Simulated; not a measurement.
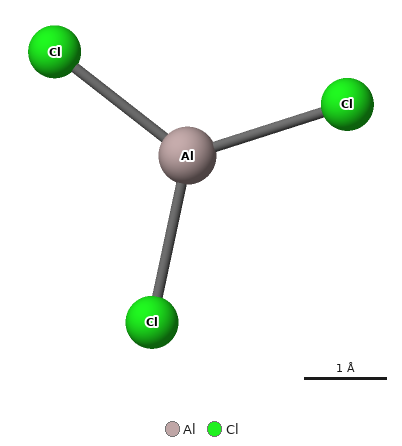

*The starting structure (ball-and-stick view, seen on its broad side). Sticks mark near contacts.*

**Molecular dynamics, with input and output: AlCl$_{3}$ (part 1 of 2)**

System: AlCl$_{3}$.
Method: RKS PBE0/STO-3G.

One setting was made poor on purpose. It belongs to a series of runs on one base structure; here: dynamics from the last frame of an earlier run.

**Input**
```yaml
crystal:
  periodic: [false, false, false]
  atoms:
    - { symbol: Al, position_ang: [-0.028758, 0.018328, 0.036075] }
    - { symbol: Cl, position_ang: [0.028715, -0.007139, 2.100651] }
    - { symbol: Cl, position_ang: [1.757539, -0.001694, -1.030712] }
    - { symbol: Cl, position_ang: [-1.764365, -0.005116, -1.097396] }
basis:
  gaussian: { orbitals: STO-3G }
hamiltonian:
  xc: pbe0
md:
  timestep: 6.0
  n_steps: 40
  ensemble: nvt_nose_hoover
  temperature: 1000.0
  initial_velocities: maxwell_boltzmann
  seed: 843363
```

Run as:
```bash
dft run input.yaml --threads 1 --pin off --max-ram 2048MiB --backend cpu --events-out ev --progress --plain --runs-dir out
```

**What the program printed**
```
Engine: dft, x86_64-unknown-linux-gnu
Functional definition: PBE0
  parameter a = 0.25
  parameter kappa = 0.804
  parameter beta = 0.06672455060314922
  exchange = (1 - a)*pbe_x(kappa = kappa, mu = beta*pi^2/3) + a*exact_x
  correlation = pbe_c(beta = beta)
436 factors; integrals over basis functions are off by at most 7.2e-6 eV
mean field evaluation 1: about -43665.0923 eV, gradient 3.0e1 eV
mean field evaluation 2: about -43665.9197 eV, gradient 2.9e1 eV
mean field evaluation 4: about -43669.1433 eV, gradient 7.3e-2 eV
mean field evaluation 8: about -43669.1451 eV, gradient 1.5e-4 eV
mean field -43669.14509246 eV, -1604.8114821384 hartree, gradient 1.1e-5 eV, S^2 0.000000; 0 other end points of the search recorded, 0 dependent functions left out
the calculation of the forces begins
reference -43669.14510564 eV, -1604.8114826228 hartree; 32, 32 occupied and 4, 4 virtual orbitals, 436 factors
md step     0: t =     0.00 fs  T =  1000.0 K  F+E_penalty+E_count = -43669.14509246 eV  E_kin = 0.258520 eV  conserved = -43668.88657247 eV  (18 SCF iters)
these checks for a lower state are left out or cut short: starts, cluster_reference, orbital_swaps, neighbouring_geometries, increment
436 factors; integrals over basis functions are off by at most 7.8e-6 eV
mean field evaluation 16: about -43669.0100 eV, gradient 2.3e-5 eV
mean field -43669.01002123 eV, -1604.8065183621 hartree, gradient 2.3e-5 eV, S^2 0.000000; 0 other end points of the search recorded, 0 dependent functions left out
[... from here on the field's lines of each further geometry are left out, up to the last ...]
md step     1: t =     6.00 fs  T =   557.2 K  F+E_penalty+E_count = -43669.01002123 eV  E_kin = 0.144039 eV  conserved = -43668.86603959 eV  (18 SCF iters)
md step     2: t =    12.00 fs  T =   182.6 K  F+E_penalty+E_count = -43668.90366912 eV  E_kin = 0.047209 eV  conserved = -43668.85680065 eV  (20 SCF iters)
md step     3: t =    18.00 fs  T =   384.5 K  F+E_penalty+E_count = -43668.96610885 eV  E_kin = 0.099390 eV  conserved = -43668.86774847 eV  (18 SCF iters)
md step     4: t =    24.00 fs  T =   660.7 K  F+E_penalty+E_count = -43669.04538827 eV  E_kin = 0.170806 eV  conserved = -43668.87745761 eV  (19 SCF iters)
md step     5: t =    30.00 fs  T =   494.0 K  F+E_penalty+E_count = -43668.99525720 eV  E_kin = 0.127703 eV  conserved = -43668.87287464 eV  (18 SCF iters)
md step     6: t =    36.00 fs  T =   254.1 K  F+E_penalty+E_count = -43668.91208371 eV  E_kin = 0.065683 eV  conserved = -43668.85367055 eV  (19 SCF iters)
md step     7: t =    42.00 fs  T =   644.4 K  F+E_penalty+E_count = -43669.03101420 eV  E_kin = 0.166593 eV  conserved = -43668.87473777 eV  (19 SCF iters)
md step     8: t =    48.00 fs  T =   783.7 K  F+E_penalty+E_count = -43669.07583676 eV  E_kin = 0.202609 eV  conserved = -43668.88895837 eV  (18 SCF iters)
md step     9: t =    54.00 fs  T =   200.8 K  F+E_penalty+E_count = -43668.88296145 eV  E_kin = 0.051905 eV  conserved = -43668.85083345 eV  (17 SCF iters)
md step    10: t =    60.00 fs  T =   327.3 K  F+E_penalty+E_count = -43668.92315571 eV  E_kin = 0.084622 eV  conserved = -43668.86095622 eV  (18 SCF iters)
md step    11: t =    66.00 fs  T =   935.7 K  F+E_penalty+E_count = -43669.09670829 eV  E_kin = 0.241892 eV  conserved = -43668.88450449 eV  (18 SCF iters)
md step    12: t =    72.00 fs  T =   830.5 K  F+E_penalty+E_count = -43669.04529465 eV  E_kin = 0.214701 eV  conserved = -43668.87098996 eV  (18 SCF iters)
md step    13: t =    78.00 fs  T =   517.1 K  F+E_penalty+E_count = -43668.93442523 eV  E_kin = 0.133682 eV  conserved = -43668.84983724 eV  (20 SCF iters)
md step    14: t =    84.00 fs  T =   841.5 K  F+E_penalty+E_count = -43669.02841096 eV  E_kin = 0.217546 eV  conserved = -43668.86960581 eV  (18 SCF iters)
md step    15: t =    90.00 fs  T =  1060.6 K  F+E_penalty+E_count = -43669.07820890 eV  E_kin = 0.274197 eV  conserved = -43668.87706316 eV  (19 SCF iters)
md step    16: t =    96.00 fs  T =   642.1 K  F+E_penalty+E_count = -43668.93851720 eV  E_kin = 0.166000 eV  conserved = -43668.85890654 eV  (18 SCF iters)
md step    17: t =   102.00 fs  T =   358.5 K  F+E_penalty+E_count = -43668.84525419 eV  E_kin = 0.092687 eV  conserved = -43668.84739126 eV  (18 SCF iters)
md step    18: t =   108.00 fs  T =   790.4 K  F+E_penalty+E_count = -43668.96005127 eV  E_kin = 0.204343 eV  conserved = -43668.86120008 eV  (19 SCF iters)
md step    19: t =   114.00 fs  T =  1313.2 K  F+E_penalty+E_count = -43669.09056007 eV  E_kin = 0.339477 eV  conserved = -43668.87711346 eV  (18 SCF iters)
md step    20: t =   120.00 fs  T =   999.0 K  F+E_penalty+E_count = -43668.98237529 eV  E_kin = 0.258260 eV  conserved = -43668.87308556 eV  (18 SCF iters)
md step    21: t =   126.00 fs  T =   324.9 K  F+E_penalty+E_count = -43668.75172973 eV  E_kin = 0.083983 eV  conserved = -43668.83026630 eV  (18 SCF iters)
md step    22: t =   132.00 fs  T =   806.9 K  F+E_penalty+E_count = -43668.90426980 eV  E_kin = 0.208610 eV  conserved = -43668.87051511 eV  (18 SCF iters)
md step    23: t =   138.00 fs  T =  1077.6 K  F+E_penalty+E_count = -43668.96270635 eV  E_kin = 0.278583 eV  conserved = -43668.88026816 eV  (18 SCF iters)
md step    24: t =   144.00 fs  T =   386.8 K  F+E_penalty+E_count = -43668.71881723 eV  E_kin = 0.099995 eV  conserved = -43668.83188404 eV  (18 SCF iters)
md step    25: t =   150.00 fs  T =   541.4 K  F+E_penalty+E_count = -43668.75858675 eV  E_kin = 0.139965 eV  conserved = -43668.84275443 eV  (19 SCF iters)
md step    26: t =   156.00 fs  T =  1407.0 K  F+E_penalty+E_count = -43668.98491386 eV  E_kin = 0.363735 eV  conserved = -43668.86882552 eV  (18 SCF iters)
md step    27: t =   162.00 fs  T =  1472.9 K  F+E_penalty+E_count = -43668.96640998 eV  E_kin = 0.380787 eV  conserved = -43668.86696771 eV  (19 SCF iters)
md step    28: t =   168.00 fs  T =   613.5 K  F+E_penalty+E_count = -43668.68548253 eV  E_kin = 0.158590 eV  conserved = -43668.83156991 eV  (19 SCF iters)
md step    29: t =   174.00 fs  T =   450.6 K  F+E_penalty+E_count = -43668.62312245 eV  E_kin = 0.116485 eV  conserved = -43668.82293354 eV  (19 SCF iters)
md step    30: t =   180.00 fs  T =  1453.8 K  F+E_penalty+E_count = -43668.89840838 eV  E_kin = 0.375831 eV  conserved = -43668.85893748 eV  (19 SCF iters)
md step    31: t =   186.00 fs  T =  1982.0 K  F+E_penalty+E_count = -43669.00778223 eV  E_kin = 0.512374 eV  conserved = -43668.86495870 eV  (19 SCF iters)
md step    32: t =   192.00 fs  T =  1411.9 K  F+E_penalty+E_count = -43668.80469738 eV  E_kin = 0.364999 eV  conserved = -43668.83769863 eV  (18 SCF iters)
md step    33: t =   198.00 fs  T =  1117.0 K  F+E_penalty+E_count = -43668.68733495 eV  E_kin = 0.288763 eV  conserved = -43668.81502939 eV  (18 SCF iters)
md step    34: t =   204.00 fs  T =  2032.3 K  F+E_penalty+E_count = -43668.94245266 eV  E_kin = 0.525378 eV  conserved = -43668.85338598 eV  (18 SCF iters)
md step    35: t =   210.00 fs  T =  2221.0 K  F+E_penalty+E_count = -43669.01231515 eV  E_kin = 0.574180 eV  conserved = -43668.89558847 eV  (21 SCF iters)
md step    36: t =   216.00 fs  T =   652.6 K  F+E_penalty+E_count = -43668.48681203 eV  E_kin = 0.168714 eV  conserved = -43668.78631576 eV  (18 SCF iters)
md step    37: t =   222.00 fs  T =  1259.5 K  F+E_penalty+E_count = -43668.70181448 eV  E_kin = 0.325597 eV  conserved = -43668.85074601 eV  (18 SCF iters)
md step    38: t =   228.00 fs  T =  2318.6 K  F+E_penalty+E_count = -43669.00527065 eV  E_kin = 0.599401 eV  conserved = -43668.88980243 eV  (22 SCF iters)
md step    39: t =   234.00 fs  T =  1228.4 K  F+E_penalty+E_count = -43668.64718948 eV  E_kin = 0.317568 eV  conserved = -43668.81912132 eV  (20 SCF iters)
the calculation of the forces begins
reference -43668.48400415 eV, -1604.7871875908 hartree; 32, 32 occupied and 4, 4 virtual orbitals, 436 factors
436 factors; integrals over basis functions are off by at most 8.2e-6 eV
mean field -43668.48399083 eV, -1604.7871871016 hartree, gradient 2.6e-5 eV, S^2 0.000000; 1 other end points of the search recorded, 0 dependent functions left out
the calculation of the forces begins
reference -43668.48400415 eV, -1604.7871875908 hartree; 32, 32 occupied and 4, 4 virtual orbitals, 436 factors
md step    40: t =   240.00 fs  T =   609.6 K  F+E_penalty+E_count = -43668.48399083 eV  E_kin = 0.157583 eV  conserved = -43668.81792658 eV  (20 SCF iters)
```

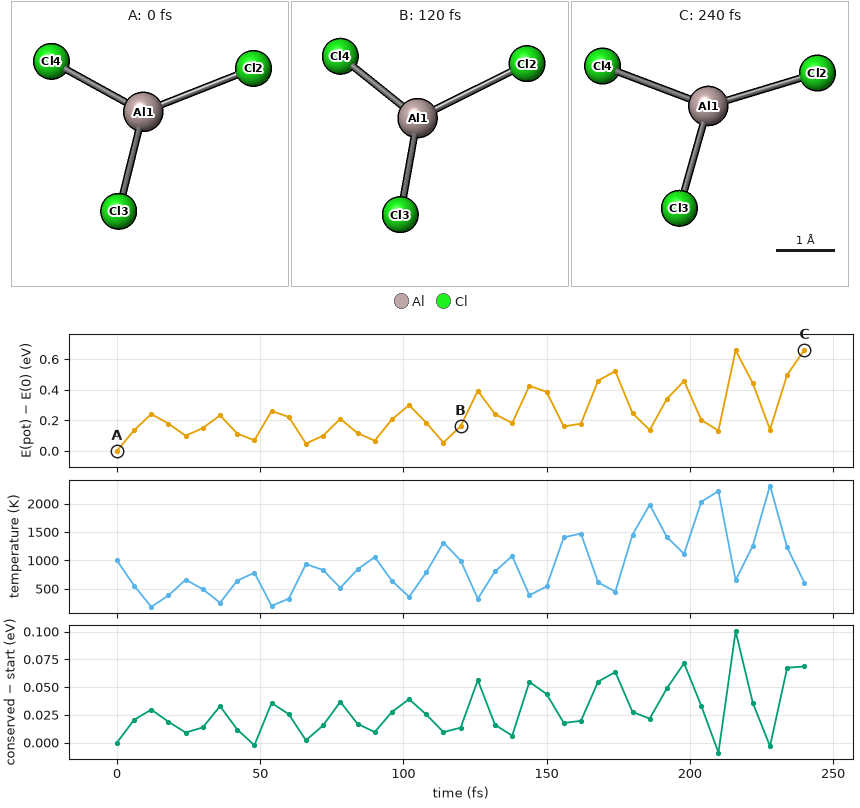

*Frames of the molecular dynamics (ball-and-stick, seen at a tilt) above the curves, on which the letters mark them.*

The trajectory kept here has 41 frames over 240 fs. The temperature starts at 1000 K, ranges from 183 to 2319 K and averages 1160 K over the second half. The potential energy ends 0.661 eV above its first value. The conserved quantity stays within 0.11 eV. After an unweighted best fit of the last frame on the first, the root-mean-square displacement is 0.15 Å.

```
Total energy: -43668.48400415 eV, -1604.7871875908 hartree
Atom 0 at     0.000686    -0.139921     0.159595 Å, force    -2.813084     0.575928    -4.005937 eV/Å
Atom 1 at     0.111089     0.031650     2.138380 Å, force    -0.162589    -0.025081     1.742226 eV/Å
Atom 2 at     1.671927     0.038287    -0.992283 Å, force     0.696058    -0.139377    -0.153457 eV/Å
Atom 3 at    -1.783538     0.036560    -1.267567 Å, force     2.279615    -0.411470     2.417167 eV/Å
Dipole moment:     0.044939    -0.227783     0.340568 e Å
```

**Trajectory as extended XYZ (Å, eV, eV/Å), 41 frames, from step=0 to step=40**
```
4
Properties=species:S:1:pos:R:3:forces:R:3 step=0 time_fs=0.0 energy=-43669.14509 temperature=1000.0
Al   -0.0288    0.0183    0.0361    0.2820  -0.0832  -0.4237
Cl    0.0287   -0.0071    2.1007   -0.1208   0.0262  -0.2331
Cl    1.7575   -0.0017   -1.0307   -0.3557   0.0292   0.3018
Cl   -1.7644   -0.0051   -1.0974    0.1946   0.0277   0.3550
4
Properties=species:S:1:pos:R:3:forces:R:3 step=1 time_fs=6.0 energy=-43669.01002 temperature=557.2
Al   -0.0035    0.0034    0.0807   -1.0870  -0.0151  -2.4336
Cl    0.0419   -0.0029    2.1038   -0.0978   0.0019   0.7580
Cl    1.7564    0.0019   -1.0309   -0.3419   0.0048   0.3648
Cl   -1.7956   -0.0015   -1.1343    1.5268   0.0083   1.3108
4
Properties=species:S:1:pos:R:3:forces:R:3 step=2 time_fs=12.0 energy=-43668.90367 temperature=182.6
Al    0.0078   -0.0118    0.0941   -1.6902   0.0574  -2.7774
Cl    0.0541    0.0013    2.1144   -0.1054  -0.0093   0.8217
Cl    1.7519    0.0055   -1.0276   -0.1921  -0.0180   0.2901
Cl   -1.8119    0.0022   -1.1583    1.9877  -0.0301   1.6656
4
Properties=species:S:1:pos:R:3:forces:R:3 step=3 time_fs=18.0 energy=-43668.96611 temperature=384.5
Al   -0.0026   -0.0263    0.0716   -1.6483   0.1347  -1.4629
Cl    0.0653    0.0054    2.1330   -0.1597  -0.0347  -0.1946
Cl    1.7456    0.0090   -1.0214    0.0132  -0.0354   0.1243
Cl   -1.8088    0.0055   -1.1661    1.7948  -0.0646   1.5333
4
Properties=species:S:1:pos:R:3:forces:R:3 step=4 time_fs=24.0 energy=-43669.04539 temperature=660.7
Al   -0.0344   -0.0391    0.0302   -0.7041   0.2046   0.4073
Cl    0.0750    0.0093    2.1499   -0.2703  -0.0775  -1.3659
Cl    1.7393    0.0122   -1.0140    0.0587  -0.0513   0.0304
Cl   -1.7880    0.0083   -1.1589    0.9157  -0.0758   0.9282
4
Properties=species:S:1:pos:R:3:forces:R:3 step=5 time_fs=30.0 energy=-43668.99526 temperature=494.0
Al   -0.0756   -0.0494   -0.0063    1.1765   0.2342   2.0687
Cl    0.0821    0.0124    2.1534   -0.3998  -0.1164  -2.0203
Cl    1.7335    0.0148   -1.0061   -0.1269  -0.0720   0.0684
Cl   -1.7581    0.0104   -1.1425   -0.6498  -0.0458  -0.1168
4
Properties=species:S:1:pos:R:3:forces:R:3 step=6 time_fs=36.0 energy=-43668.91208 temperature=254.1
Al   -0.1019   -0.0567   -0.0164    2.7146   0.2253   2.8251
Cl    0.0853    0.0144    2.1371   -0.4634  -0.1338  -1.9404
Cl    1.7265    0.0168   -0.9976   -0.2723  -0.0905   0.1117
Cl   -1.7342    0.0120   -1.1271   -1.9789  -0.0010  -0.9963
4
Properties=species:S:1:pos:R:3:forces:R:3 step=7 time_fs=42.0 energy=-43669.03101 temperature=644.4
Al   -0.0933   -0.0612    0.0100    2.0863   0.2262   1.5877
Cl    0.0840    0.0151    2.1015   -0.3863  -0.1128  -0.8822
Cl    1.7166    0.0179   -0.9878   -0.0873  -0.0936   0.0308
Cl   -1.7296    0.0136   -1.1213   -1.6128  -0.0198  -0.7362
4
Properties=species:S:1:pos:R:3:forces:R:3 step=8 time_fs=48.0 energy=-43669.07584 temperature=783.7
Al   -0.0576   -0.0628    0.0574    0.0149   0.2039  -1.3971
Cl    0.0789    0.0146    2.0567   -0.2052  -0.0382   1.3398
Cl    1.7058    0.0181   -0.9776    0.3880  -0.0794  -0.1929
Cl   -1.7409    0.0151   -1.1227   -0.1977  -0.0863   0.2502
4
Properties=species:S:1:pos:R:3:forces:R:3 step=9 time_fs=54.0 energy=-43668.88296 temperature=200.8
Al   -0.0212   -0.0619    0.0873   -1.6354   0.1415  -3.7980
Cl    0.0717    0.0138    2.0244   -0.0939   0.0396   3.4258
Cl    1.6987    0.0175   -0.9692    0.9697  -0.0547  -0.5207
Cl   -1.7542    0.0157   -1.1217    0.7596  -0.1264   0.8929
```

Timing: the PBE0/STO-3G dynamics run behind this (4 atoms in its input) took 24 s of wall time on one thread of Intel Xeon 6975P-C (Granite Rapids), with a peak memory of 0.11 GiB. The host was shared, and the program was a development build.
